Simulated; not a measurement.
# Zn2Os: which structure is lowest, part 2 of 4

Which of 2 starting structures gives the lowest energy for Zn2Os? Each is relaxed alike.

DFT PBE, scalar-relativistic, plane waves, PAW.

## 3. A loose first relaxation (candidate A)

input.yaml

```yaml
crystal:
  lattice:
    - [4.0176697962, 0.0, 0.0]
    - [-2.0088348981, 3.4794041076, 0.0]
    - [0.0, 0.0, 2.8811669383]
  atoms:
    - { symbol: Zn, position: [0.3333333333, 0.6666666667, 0.4783] }
    - { symbol: Zn, position: [0.6666666667, 0.3333333333, 0.5217] }
    - { symbol: Os, position: [0.0, 0.0, 0.0] }
basis:
  ecutwfc: 420
kpoints:
  mp_grid: { grid: [6, 6, 6] }
hamiltonian:
  xc: pbe
scf:
  occupations: { method: gaussian, width: 0.1 }
  lower_state_search: "off"
output:
  forces: true
  stress: true
  eigenvalues: true
relax:
  adjacent_minimum: "off"
  f_tol: 0.04
  max_steps: 70
  cell: { stress_tol: 0.4 }
```

Run with:

```bash
dft run input.yaml --threads 1 --pin off --max-ram 2560MiB --backend cpu --events-out ev --progress --plain --runs-dir out
```

The program printed:

```text
Warning: RAYON_NUM_THREADS=1 ignored (pool sized by the plan → 1); use --threads N
Engine: dft, aarch64-unknown-linux-gnu
Pseudopotentials: kind: paw
Pseudopotential: Zn, paw, valence charge 12, recommended cutoff 420 eV (normal), Zn.paw
Pseudopotential: Os, paw, valence charge 16, recommended cutoff 420 eV (normal), Os.paw
Functional definition: PBE
  parameter kappa = 0.804
  parameter beta = 0.06672455060314922
  exchange = pbe_x(kappa = kappa, mu = beta*pi^2/3)
  correlation = pbe_c(beta = beta)
Crystal: 3 atoms, lattice volume = 40.276 Å³
Basis set: ecut = 420 eV, 777 PW (Γ), exchange–correlation on 54×54×40 points (8 copies of the dense FFT grid, shifted against one another)
Bands: 24, of which v1, the nominal top of the filled ones, is band 20 counted from 1 (19 counted from 0)
Symmetry: 12 space group operations
Space group: P-3m1 (ITA 164), of the structure as read, at distance tolerance 3.4e-5 Å
k-points: 34 of 216
Non-local potential: Zn, projectors of the file, l = 0: 2, l = 1: 2, l = 2: 3, l = 3: 1
Non-local potential: Os, projectors of the file, l = 0: 3, l = 1: 2, l = 2: 2, l = 3: 1
PAW form: soft (Blöchl's): semilocal exchange-correlation on the pseudo side does not see the compensation charge
PAW one-centre angular grid: Zn, 590 points (default); XC on 64 Gauss nodes
PAW one-centre angular grid: Os, 590 points (default); XC on 64 Gauss nodes
Initial density: superposition of atomic densities (neutral atoms: chi_scale 0, normalization atom), corrected by the library's trained network
Initial wavefunctions: pseudopotential atomic-orbital guess
Functional: x = pbe(κ = 0.804, μ = 0.2195149727645171), c = pbe(β = 0.06672455060314922)
SCF iter   1: F=—  HF=-18021.654285 eV  |F-HF|=—  |Δ(HF+E_count)|=         —  Δρ=7.02e-3  dr2=1.54e-2  ethr=1.77e-3  ⟨swp⟩=5.3  Hψ=3342  notcnv=0
preconditioner: auto → none  [metal: Δε(μ)=0.012 eV  Ē_g=9.848 eV  σ=0.100 eV  W_gap=0.07  n_scr=8 (ndim 8)  ℏωp=33.1 eV  f_vac=0.000  D(μ)=2.71/eV (n_scr^D=26)  sad-step TF]
SCF iter   2: F=—  HF=-18021.652121 eV  |F-HF|=—  |Δ(HF+E_count)|=   2.16e-3  Δρ=3.16e-3  dr2=4.95e-3  ethr=3.84e-5  ⟨swp⟩=2.1  Hψ=1489  notcnv=0
SCF iter   3: F=—  HF=-18021.650950 eV  |F-HF|=—  |Δ(HF+E_count)|=   1.17e-3  Δρ=1.53e-3  dr2=5.22e-4  ethr=1.24e-5  ⟨swp⟩=2.1  Hψ=1365  notcnv=0
SCF iter   4: F=—  HF=-18021.650729 eV  |F-HF|=—  |Δ(HF+E_count)|=   2.21e-4  Δρ=2.86e-4  dr2=1.48e-5  ethr=1.31e-6  ⟨swp⟩=2.0  Hψ=1273  notcnv=0
SCF iter   5: F=—  HF=-18021.650701 eV  |F-HF|=—  |Δ(HF+E_count)|=   2.82e-5  Δρ=8.04e-5  dr2=7.83e-7  ethr=3.69e-8  ⟨swp⟩=2.0  Hψ=1348  notcnv=0
SCF iter   6: F=—  HF=-18021.650703 eV  |F-HF|=—  |Δ(HF+E_count)|=   1.42e-6  Δρ=2.35e-5  dr2=1.17e-7  ethr=2.50e-10  ⟨swp⟩=6.1  Hψ=4077  notcnv=0
SCF iter   7: F=-18021.650703 eV  HF=-18021.650703 eV  |F-HF|=1.62e-9  |Δ(HF+E_count)|=   5.82e-8  Δρ=2.43e-6  dr2=1.79e-9  ethr=2.50e-10  ⟨swp⟩=4.0  Hψ=2883  notcnv=0
SCF 1 converged in 7 iterations: F = -18021.650703 eV  dr2 = 1.79e-9
relax step   1: F+E_penalty+E_count = -18021.65070271 eV  Δ(F+E_penalty+E_count) = +0.000e0 eV  max|allowed force component| = 3.304e-3 eV/Å  Δτ_max = 0.0000 Å  P = +8.344 GPa  Ω = 40.276 Å³  (7 SCF iters, dr2 threshold 1.00e-7 eV, accepted)
Crystal: 3 atoms, lattice volume = 40.592 Å³
Basis set: ecut = 420 eV, 789 PW (Γ), exchange–correlation on 54×54×40 points (8 copies of the dense FFT grid, shifted against one another)
Initial density: handed on by an earlier stage of this run
Initial wavefunctions: those handed on with the density
iter 1 solved again at ethr=8.29e-5 eV; its pass at ethr=3.10e-3 eV (dr2=3.32e-2 eV) is discarded
SCF iter   1: F=—  HF=-18021.983143 eV  |F-HF|=—  |Δ(HF+E_count)|=         —  Δρ=1.39e-2  dr2=3.25e-2  ethr=8.29e-5  ⟨swp⟩=1.4  Hψ=5487  notcnv=0
preconditioner: auto → none  [metal: Δε(μ)=0.004 eV  Ē_g=9.753 eV  σ=0.100 eV  W_gap=0.02  n_scr=8 (ndim 8)  ℏωp=33.0 eV  f_vac=0.000  D(μ)=1.50/eV (n_scr^D=8)]
SCF iter   2: F=—  HF=-18021.977016 eV  |F-HF|=—  |Δ(HF+E_count)|=   6.13e-3  Δρ=5.67e-3  dr2=3.71e-3  ethr=8.14e-5  ⟨swp⟩=2.3  Hψ=1378  notcnv=0
SCF iter   3: F=—  HF=-18021.976452 eV  |F-HF|=—  |Δ(HF+E_count)|=   5.64e-4  Δρ=2.15e-3  dr2=9.49e-4  ethr=9.27e-6  ⟨swp⟩=2.7  Hψ=1665  notcnv=0
SCF iter   4: F=—  HF=-18021.976101 eV  |F-HF|=—  |Δ(HF+E_count)|=   3.51e-4  Δρ=2.93e-4  dr2=1.13e-5  ethr=2.37e-6  ⟨swp⟩=2.4  Hψ=1516  notcnv=0
SCF iter   5: F=—  HF=-18021.976115 eV  |F-HF|=—  |Δ(HF+E_count)|=   1.46e-5  Δρ=5.93e-5  dr2=4.73e-7  ethr=2.84e-8  ⟨swp⟩=2.1  Hψ=1476  notcnv=0
SCF iter   6: F=-18021.976116 eV  HF=-18021.976116 eV  |F-HF|=2.07e-9  |Δ(HF+E_count)|=   1.62e-7  Δρ=5.76e-6  dr2=8.75e-9  ethr=7.50e-10  ⟨swp⟩=7.1  Hψ=4388  notcnv=0
SCF 2 converged in 6 iterations: F = -18021.976116 eV  dr2 = 8.75e-9
relax step   2: F+E_penalty+E_count = -18021.97611560 eV  Δ(F+E_penalty+E_count) = -3.254e-1 eV  max|allowed force component| = 1.836e-2 eV/Å  Δτ_max = 0.0062 Å  P = +5.566 GPa  Ω = 40.592 Å³  energy of the carried Pulay correction = -2.979e-4 eV  (6 SCF iters, dr2 threshold 3.00e-7 eV, accepted)
Crystal: 3 atoms, lattice volume = 41.132 Å³
Basis set: ecut = 420 eV, 795 PW (Γ), exchange–correlation on 54×54×40 points (8 copies of the dense FFT grid, shifted against one another)
iter 1 solved again at ethr=2.34e-5 eV; its pass at ethr=3.10e-3 eV (dr2=9.38e-3 eV) is discarded
SCF iter   1: F=—  HF=-18022.094379 eV  |F-HF|=—  |Δ(HF+E_count)|=         —  Δρ=6.79e-3  dr2=9.42e-3  ethr=2.34e-5  ⟨swp⟩=2.3  Hψ=6242  notcnv=0
preconditioner: auto → none  [insulator: Δε(μ)=0.178 eV  Ē_g=9.585 eV  σ=0.100 eV  W_gap=0.77  n_scr=8 (ndim 8)  ℏωp=32.8 eV  f_vac=0.000  D(μ)=1.29/eV (n_scr^D=6)  ε∞_Penn≈12.7]
SCF iter   2: F=—  HF=-18022.092241 eV  |F-HF|=—  |Δ(HF+E_count)|=   2.14e-3  Δρ=2.71e-3  dr2=1.01e-3  ethr=2.34e-5  ⟨swp⟩=2.6  Hψ=1542  notcnv=0
SCF iter   3: F=—  HF=-18022.092070 eV  |F-HF|=—  |Δ(HF+E_count)|=   1.71e-4  Δρ=1.31e-3  dr2=3.64e-4  ethr=2.52e-6  ⟨swp⟩=3.0  Hψ=1953  notcnv=0
SCF iter   4: F=—  HF=-18022.091949 eV  |F-HF|=—  |Δ(HF+E_count)|=   1.20e-4  Δρ=1.79e-4  dr2=3.99e-6  ethr=9.09e-7  ⟨swp⟩=3.1  Hψ=1777  notcnv=0
SCF iter   5: F=—  HF=-18022.091976 eV  |F-HF|=—  |Δ(HF+E_count)|=   2.65e-5  Δρ=3.58e-5  dr2=1.57e-7  ethr=9.97e-9  ⟨swp⟩=2.3  Hψ=1512  notcnv=0
SCF iter   6: F=-18022.091976 eV  HF=-18022.091976 eV  |F-HF|=1.28e-8  |Δ(HF+E_count)|=   1.24e-7  Δρ=6.25e-6  dr2=1.44e-8  ethr=3.93e-10  ⟨swp⟩=6.2  Hψ=4619  notcnv=0
SCF 3 converged in 6 iterations: F = -18022.091976 eV  dr2 = 1.44e-8
relax step   3: F+E_penalty+E_count = -18022.09197600 eV  Δ(F+E_penalty+E_count) = -1.159e-1 eV  max|allowed force component| = 3.303e-2 eV/Å  Δτ_max = 0.0084 Å  P = +3.801 GPa  Ω = 41.132 Å³  energy of the carried Pulay correction = -8.165e-4 eV  (6 SCF iters, dr2 threshold 3.00e-7 eV, accepted)
Crystal: 3 atoms, lattice volume = 43.113 Å³
Basis set: ecut = 420 eV, 867 PW (Γ), exchange–correlation on 54×54×40 points (8 copies of the dense FFT grid, shifted against one another)
iter 1 solved again at ethr=1.15e-5 eV; its pass at ethr=3.10e-3 eV (dr2=4.58e-3 eV) is discarded
SCF iter   1: F=—  HF=-18022.086641 eV  |F-HF|=—  |Δ(HF+E_count)|=         —  Δρ=4.56e-3  dr2=5.32e-3  ethr=1.15e-5  ⟨swp⟩=2.7  Hψ=5926  notcnv=0
preconditioner: auto → none  [insulator: Δε(μ)=0.216 eV  Ē_g=9.266 eV  σ=0.100 eV  W_gap=0.63  n_scr=8 (ndim 8)  ℏωp=32.0 eV  f_vac=0.000  D(μ)=1.59/eV (n_scr^D=8)  ε∞_Penn≈12.9]
SCF iter   2: F=—  HF=-18022.085409 eV  |F-HF|=—  |Δ(HF+E_count)|=   1.23e-3  Δρ=1.62e-3  dr2=6.53e-4  ethr=1.15e-5  ⟨swp⟩=2.4  Hψ=1530  notcnv=0
SCF iter   3: F=—  HF=-18022.085248 eV  |F-HF|=—  |Δ(HF+E_count)|=   1.61e-4  Δρ=8.17e-4  dr2=1.33e-4  ethr=1.63e-6  ⟨swp⟩=2.1  Hψ=1388  notcnv=0
SCF iter   4: F=—  HF=-18022.085227 eV  |F-HF|=—  |Δ(HF+E_count)|=   2.11e-5  Δρ=1.16e-4  dr2=2.06e-6  ethr=3.33e-7  ⟨swp⟩=2.6  Hψ=1634  notcnv=0
iter 5 did not close the SCF: its close was put off for the readings that it lacked (scf_convergence_deferred on its scf_iter line)
SCF iter   5: F=-18022.085227 eV  HF=-18022.085227 eV  |F-HF|=3.70e-8  |Δ(HF+E_count)|=   6.30e-7  Δρ=2.27e-5  dr2=8.61e-8  ethr=5.15e-9  ⟨swp⟩=2.5  Hψ=1477  notcnv=0
SCF iter   6: F=-18022.085227 eV  HF=-18022.085227 eV  |F-HF|=2.25e-9  |Δ(HF+E_count)|=   9.42e-9  Δρ=3.23e-6  dr2=2.69e-9  ethr=2.15e-10  ⟨swp⟩=4.5  Hψ=4405  notcnv=0
SCF 4 converged in 6 iterations: F = -18022.085227 eV  dr2 = 2.69e-9
relax step   4: F+E_penalty+E_count = -18022.08522747 eV  Δ(F+E_penalty+E_count) = +6.749e-3 eV  max|allowed force component| = 2.050e-2 eV/Å  Δτ_max = 0.0039 Å  P = -5.067 GPa  Ω = 43.113 Å³  energy of the carried Pulay correction = -2.744e-3 eV  (6 SCF iters, dr2 threshold 3.00e-7 eV, rejected (line search))
Crystal: 3 atoms, lattice volume = 41.874 Å³
iter 1 solved again at ethr=3.96e-6 eV; its pass at ethr=3.10e-3 eV (dr2=1.58e-3 eV) is discarded
SCF iter   1: F=—  HF=-18022.108986 eV  |F-HF|=—  |Δ(HF+E_count)|=         —  Δρ=2.87e-3  dr2=1.88e-3  ethr=3.96e-6  ⟨swp⟩=3.1  Hψ=5868  notcnv=0
preconditioner: auto → none  [metal: Δε(μ)=0.073 eV  Ē_g=9.423 eV  σ=0.100 eV  W_gap=0.39  n_scr=8 (ndim 8)  ℏωp=32.5 eV  f_vac=0.000  D(μ)=1.52/eV (n_scr^D=8)]
SCF iter   2: F=—  HF=-18022.108557 eV  |F-HF|=—  |Δ(HF+E_count)|=   4.29e-4  Δρ=9.88e-4  dr2=2.07e-4  ethr=3.96e-6  ⟨swp⟩=2.9  Hψ=1698  notcnv=0
SCF iter   3: F=—  HF=-18022.108501 eV  |F-HF|=—  |Δ(HF+E_count)|=   5.57e-5  Δρ=5.13e-4  dr2=4.82e-5  ethr=5.17e-7  ⟨swp⟩=2.3  Hψ=1514  notcnv=0
SCF iter   4: F=—  HF=-18022.108507 eV  |F-HF|=—  |Δ(HF+E_count)|=   6.03e-6  Δρ=7.13e-5  dr2=8.35e-7  ethr=1.20e-7  ⟨swp⟩=2.7  Hψ=1618  notcnv=0
SCF iter   5: F=—  HF=-18022.108512 eV  |F-HF|=—  |Δ(HF+E_count)|=   5.07e-6  Δρ=1.23e-5  dr2=2.87e-8  ethr=2.09e-9  ⟨swp⟩=2.4  Hψ=1511  notcnv=0
SCF iter   6: F=-18022.108512 eV  HF=-18022.108512 eV  |F-HF|=1.42e-10  |Δ(HF+E_count)|=   5.80e-9  Δρ=1.66e-6  dr2=3.62e-10  ethr=4.80e-12  ⟨swp⟩=7.6  Hψ=4739  notcnv=0
SCF 5 converged in 6 iterations: F = -18022.108512 eV  dr2 = 3.62e-10
relax step   5: F+E_penalty+E_count = -18022.10851233 eV  Δ(F+E_penalty+E_count) = -1.654e-2 eV  max|allowed force component| = 1.124e-2 eV/Å  Δτ_max = 0.0287 Å  P = +0.008 GPa  Ω = 41.874 Å³  energy of the carried Pulay correction = -1.551e-3 eV  (6 SCF iters, accepted)
Crystal: 3 atoms, lattice volume = 41.873 Å³
iter 1 solved again at ethr=3.13e-7 eV; its pass at ethr=3.10e-3 eV (dr2=1.25e-4 eV) is discarded
SCF iter   1: F=—  HF=-18022.108809 eV  |F-HF|=—  |Δ(HF+E_count)|=         —  Δρ=7.70e-4  dr2=7.20e-5  ethr=3.13e-7  ⟨swp⟩=3.3  Hψ=5152  notcnv=0
preconditioner: auto → none  [metal: Δε(μ)=0.054 eV  Ē_g=9.440 eV  σ=0.100 eV  W_gap=0.30  n_scr=8 (ndim 8)  ℏωp=32.5 eV  f_vac=0.000  D(μ)=1.55/eV (n_scr^D=8)]
SCF iter   2: F=—  HF=-18022.108824 eV  |F-HF|=—  |Δ(HF+E_count)|=   1.50e-5  Δρ=3.62e-4  dr2=1.63e-5  ethr=1.80e-7  ⟨swp⟩=1.5  Hψ=883  notcnv=0
SCF iter   3: F=—  HF=-18022.108826 eV  |F-HF|=—  |Δ(HF+E_count)|=   1.85e-6  Δρ=4.54e-5  dr2=5.08e-7  ethr=4.08e-8  ⟨swp⟩=2.1  Hψ=1291  notcnv=0
iter 4 did not close the SCF: its close was put off for the readings that it lacked (scf_convergence_deferred on its scf_iter line)
SCF iter   4: F=-18022.108826 eV  HF=-18022.108826 eV  |F-HF|=1.38e-7  |Δ(HF+E_count)|=   2.03e-7  Δρ=1.90e-5  dr2=8.97e-8  ethr=1.27e-9  ⟨swp⟩=3.2  Hψ=1862  notcnv=0
iter 5 did not close the SCF: its close was put off for the readings that it lacked (scf_convergence_deferred on its scf_iter line)
SCF iter   5: F=-18022.108826 eV  HF=-18022.108826 eV  |F-HF|=5.97e-9  |Δ(HF+E_count)|=   3.55e-8  Δρ=4.67e-6  dr2=5.33e-9  ethr=2.24e-10  ⟨swp⟩=2.8  Hψ=1734  notcnv=0
SCF iter   6: F=-18022.108826 eV  HF=-18022.108826 eV  |F-HF|=8.37e-11  |Δ(HF+E_count)|=   1.06e-9  Δρ=5.96e-7  dr2=7.80e-11  ethr=1.33e-11  ⟨swp⟩=3.5  Hψ=3579  notcnv=0
SCF 6 converged in 6 iterations: F = -18022.108826 eV  dr2 = 7.80e-11
relax step   6: F+E_penalty+E_count = -18022.10882608 eV  Δ(F+E_penalty+E_count) = -3.137e-4 eV  max|allowed force component| = 1.743e-3 eV/Å  Δτ_max = 0.0162 Å  P = -0.025 GPa  Ω = 41.873 Å³  energy of the carried Pulay correction = -1.550e-3 eV  (6 SCF iters, dr2 threshold 3.00e-7 eV, accepted)
Basis set: ecut = 420 eV, 795 PW (Γ), exchange–correlation on 60×60×36 points (8 copies of the dense FFT grid, shifted against one another)
Initial wavefunctions: pseudopotential atomic-orbital guess (no wavefunctions were taken with the density)
iter 1 solved again at ethr=1.53e-7 eV; its pass at ethr=3.10e-3 eV (dr2=6.11e-5 eV) is discarded
SCF iter   1: F=—  HF=-18022.110784 eV  |F-HF|=—  |Δ(HF+E_count)|=         —  Δρ=1.05e-3  dr2=1.40e-5  ethr=1.53e-7  ⟨swp⟩=3.0  Hψ=5467  notcnv=0
preconditioner: auto → none  [metal: Δε(μ)=0.056 eV  Ē_g=9.440 eV  σ=0.100 eV  W_gap=0.30  n_scr=8 (ndim 8)  ℏωp=32.5 eV  f_vac=0.000  D(μ)=1.55/eV (n_scr^D=8)]
SCF iter   2: F=—  HF=-18022.111496 eV  |F-HF|=—  |Δ(HF+E_count)|=   7.12e-4  Δρ=5.23e-4  dr2=3.45e-6  ethr=3.49e-8  ⟨swp⟩=1.0  Hψ=816  notcnv=0
SCF iter   3: F=—  HF=-18022.111731 eV  |F-HF|=—  |Δ(HF+E_count)|=   2.35e-4  Δρ=2.33e-5  dr2=1.04e-7  ethr=8.62e-9  ⟨swp⟩=1.9  Hψ=1259  notcnv=0
SCF iter   4: F=—  HF=-18022.111732 eV  |F-HF|=—  |Δ(HF+E_count)|=   2.21e-7  Δρ=7.37e-6  dr2=4.96e-9  ethr=2.59e-10  ⟨swp⟩=2.0  Hψ=1350  notcnv=0
iter 5 did not close the SCF: its close was put off for the readings that it lacked (scf_convergence_deferred on its scf_iter line)
SCF iter   5: F=-18022.111732 eV  HF=-18022.111732 eV  |F-HF|=3.20e-9  |Δ(HF+E_count)|=   2.37e-8  Δρ=2.65e-6  dr2=7.39e-10  ethr=1.24e-11  ⟨swp⟩=2.0  Hψ=1305  notcnv=0
SCF iter   6: F=-18022.111732 eV  HF=-18022.111732 eV  |F-HF|=2.36e-10  |Δ(HF+E_count)|=   3.40e-9  Δρ=7.48e-7  dr2=5.82e-11  ethr=1.85e-12  ⟨swp⟩=2.6  Hψ=3095  notcnv=0
SCF 7 converged in 6 iterations: F = -18022.111732 eV  dr2 = 5.82e-11
relax step   7: F+E_penalty+E_count = -18022.11173164 eV  Δ(F+E_penalty+E_count) = -2.906e-3 eV  max|allowed force component| = 1.754e-3 eV/Å  Δτ_max = 0.0000 Å  P = +0.043 GPa  Ω = 41.873 Å³  stress off target by 4.90e-2 GPa  SCF on the basis re-selected at this cell (its energy is not comparable with the rows above)  (6 SCF iters)
basis re-selected at this cell: Δ(F+E_penalty+E_count) = -2.906e-3 eV, ΔP = +0.068 GPa vs the last step (what re-selecting the basis moved, of the pressure what is left beyond the Pulay correction that the steps carried, after the strain that the cell walked since its last selection, with what the two solves' SCF thresholds leave and, on support functions, any second-order correction that the steps lacked; it is no measure of the basis error at this ecutwfc). The dense FFT grid was sized anew with the basis: this SCF ran on 30×30×18 points, the steps before it on 27×27×20, so part of this shift can come from that change (see relax.cell in the input reference). This SCF's stress stands 4.90e-2 GPa from its target on what of the cell is left free (relax.cell.stress_tol is 4.00e-1 GPa) and its largest allowed force component is 1.75e-3 eV/Å (relax.f_tol is 4.00e-2 eV/Å): within both
SCF converged after 6 iterations
Free energy (F): -18022.111732 eV
Harris-Foulkes:  -18022.111732 eV  (|F-HF|=2.36e-10)
Internal energy: -18022.103973 eV  (E = F + TS)
E sigma→0 (E₀):  -18022.107852 eV
Entropy (-TS):   -0.007759 eV (-2.586 meV/atom)
Fermi energy:    16.443699 eV
--- Per-component energies (eV) ---
  E_band       = 28.358634
  E_kinetic    = 826.208353
  E_local      = -3797.429360  (includes V_loc(G=0)·N_el)
  E_nonlocal   = 1219.378818
  E_hartree    = 1581.596929
  E_xc         = -542.838792
  E_vxc        = -390.288080  (∫ρ·V_xc dr)
  E_paw        = -12661.350411  (= ΣΔE_a)
  E_vpaw       = -992.704485  (= ΣTr[D̂ρ^β])
  E_aug_tail   = -0.000755  (compensation charges beyond the density's cutoff)
  E_ewald      = -4647.668755
  E_smearing   = -0.007759  (= −TS)
  E_closure    = 0.000000  (closes the sum)
  Σ components = -18022.111732   (vs F -18022.111732, Δ=0.00e0)
--- Forces (eV/Å), atoms counted from 1 ---
  atom   1  Zn     0.00000000     0.00000000     0.00175359
  atom   2  Zn    -0.00000000    -0.00000000    -0.00175359
  atom   3  Os     0.00000000    -0.00000000     0.00000000
  max |Σ_I F_I| component: 2.10e-30 eV/Å
--- Stress (GPa, compression-positive) ---
        0.048959      -0.000000       0.000000
       -0.000000       0.048959       0.000000
        0.000000       0.000000       0.031087
  P = ⅓ Tr σ = 0.0430 GPa (0.430 kbar)
--- Band table (eV; the first three rows and the last of 34) ---
  k-point 0: bands = ["-69.3521", "-28.7119", "-28.7119", "-28.6077", "5.8238", "8.3716", "8.8790", "9.0007", "9.0007", "9.0935", "9.0935", "9.3504", "9.3504", "9.6599", "9.6599", "12.0410", "12.7685", "12.7685", "17.2068", "17.2068", "18.2597", "19.5304", "19.5304", "22.2996"]
  k-point 1: bands = ["-69.3407", "-28.7903", "-28.6928", "-28.6928", "6.5010", "8.5856", "8.9300", "8.9300", "9.0511", "9.0511", "9.1534", "9.1821", "9.1821", "9.5680", "9.5680", "13.1097", "13.3975", "13.3975", "15.6305", "15.6305", "18.6422", "21.3992", "21.3992", "22.1695"]
  k-point 2: bands = ["-69.3178", "-29.1439", "-28.6543", "-28.6543", "8.0404", "8.6162", "8.6162", "8.9397", "8.9397", "9.1392", "9.1392", "9.3180", "9.3874", "9.3874", "9.7224", "14.0431", "14.0431", "14.7082", "14.7629", "14.7629", "19.6001", "19.8579", "21.5350", "21.5350"]
  k-point 33: bands = ["-69.3063", "-29.3146", "-28.6373", "-28.6373", "8.2759", "8.6516", "8.8775", "8.8775", "8.8920", "8.8920", "9.4354", "9.5513", "9.5513", "9.9389", "11.7313", "11.7313", "14.1023", "14.1023", "16.1676", "16.2890", "18.1349", "18.1349", "19.5590", "19.5590"]
--- Relaxed structure (6 steps of the walk, 5 accepted, 1 SCFs on fresh bases) ---
  F+E_penalty+E_count = -18022.11173164 eV   max|allowed force component| = 1.754e-3 eV/Å   (the final SCF, on the basis selected at the relaxed cell)
  cell:  # Å, volume = 41.8731 Å³
    - [4.276900124626136, -3.0286111082818265e-33, -9.290225459202854e-18]
    - [-2.138450062313068, 3.7039041573750655, 4.645112729601422e-18]
    - [-6.6622424937565996e-18, 2.023499383249833e-35, 2.6432981017889525]
  atoms:
    - { symbol: Zn, position: [0.33333333333333337, 0.6666666666666667, 0.4989508521306935] }
    - { symbol: Zn, position: [0.6666666666666667, 0.33333333333333337, 0.5010491478693065] }
    - { symbol: Os, position: [2.671048086708223e-35, 6.150254739823474e-36, -2.006968603492724e-19] }
```

It took 17 s on 1 thread of Arm Neoverse V1, shared host; peak memory 0.34 GiB.

Relaxation path:

```
step  energy from step 1 (eV/cell)  largest force component (eV/Å)  pressure (GPa)  volume (Å³)
   1                        0.0000                          0.0033            8.34        40.28
   2                       -0.3254                          0.0184            5.57        40.59
   3                       -0.4413                          0.0330            3.80        41.13
   4                       -0.4345                          0.0205           -5.07        43.11
   5                       -0.4578                          0.0112            0.01        41.87
   6                       -0.4581                          0.0017           -0.02        41.87
   7                       -0.4610                          0.0018            0.04        41.87
```

Step 1 is the start. Step 7 repeats the geometry before it on a plane-wave basis chosen anew for that cell, so its energy need not be comparable with the rows above. Step 4 was tried and not accepted.

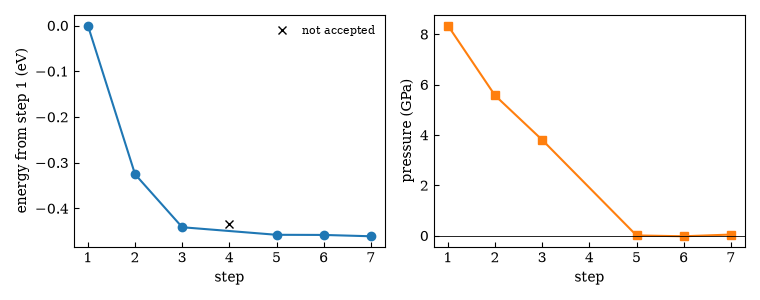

Energy and pressure along the relaxation.

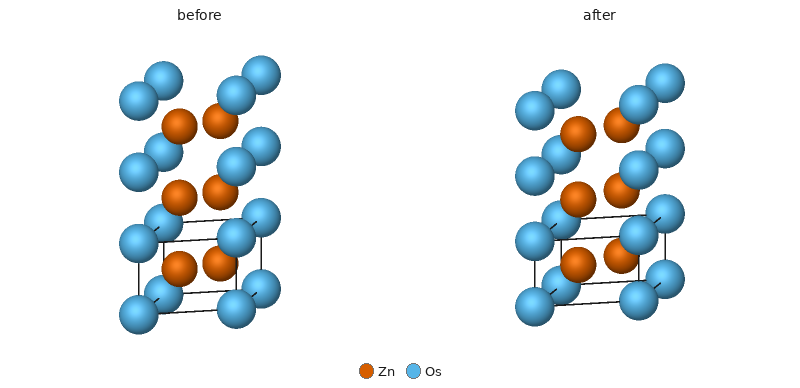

Before and after, at one scale.

|  | before | after | change |
| --- | --- | --- | --- |
| a (Å) | 4.018 | 4.277 | +6.5 % |
| b (Å) | 4.018 | 4.277 | +6.5 % |
| c (Å) | 2.881 | 2.643 | -8.3 % |
| volume (Å³/atom) | 13.43 | 13.96 | +4.0 % |
| shortest distance (Å) | 2.323 | 2.469 | +6.3 % |
| space group (0.01 Å) | P-3m1 | P6/mmm | changed |

Forces and stress were held to the start's 12 operations: a distortion of lower symmetry was not tested.

(Continued in part 3 of 4.)
